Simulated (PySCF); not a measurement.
GeC (charge +1, quartet)

```yaml
atoms:
  - { symbol: Ge, position_ang: [0.0000, 0.0000, -0.2677] }
  - { symbol: C, position_ang: [0.0000, 0.0000, 1.6493] }
```

All numbers below come from PBE0/def2-SVPD, non-relativistic Hamiltonian with scalar-relativistic core potentials where named, at a bond length of 1.917 Å in PySCF.

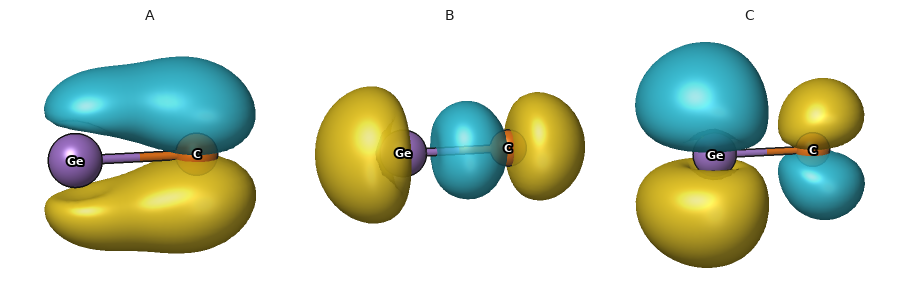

Figure 1. Three frontier α-spin orbitals, each drawn at the value that holds 80 % of its norm (yellow and cyan are the two phases), in no order; of a degenerate pair one member is drawn.

Q: Label each orbital by symmetry, say whether it is occupied, and order them by energy.

A: Orbital B: σ, occupied in this spin, −15.21 eV; shared between the atoms (Ge 50 %, C 50 %).
Orbital A: π, occupied in this spin, −15.08 eV; bonding, with no node between the atoms.
Orbital C: π, empty in this spin, −9.31 eV; mainly on Ge (80 %).

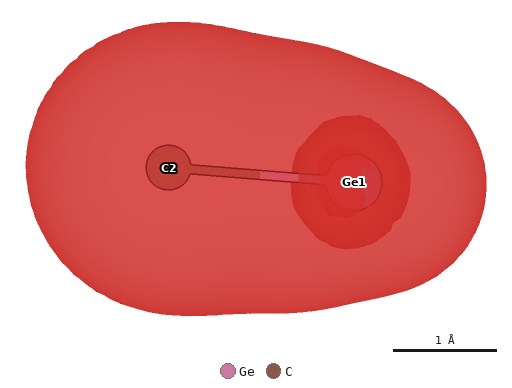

Figure 2. Isosurface of the spin density (α minus β) at +0.03 e/Å³ (red), seen from one side.

Q: Describe the spin distribution.

A: The unpaired spin (3 electrons) lies mostly on C2 (about 2.1) and Ge1 (about 0.9), in electrons by Hirshfeld's partition.
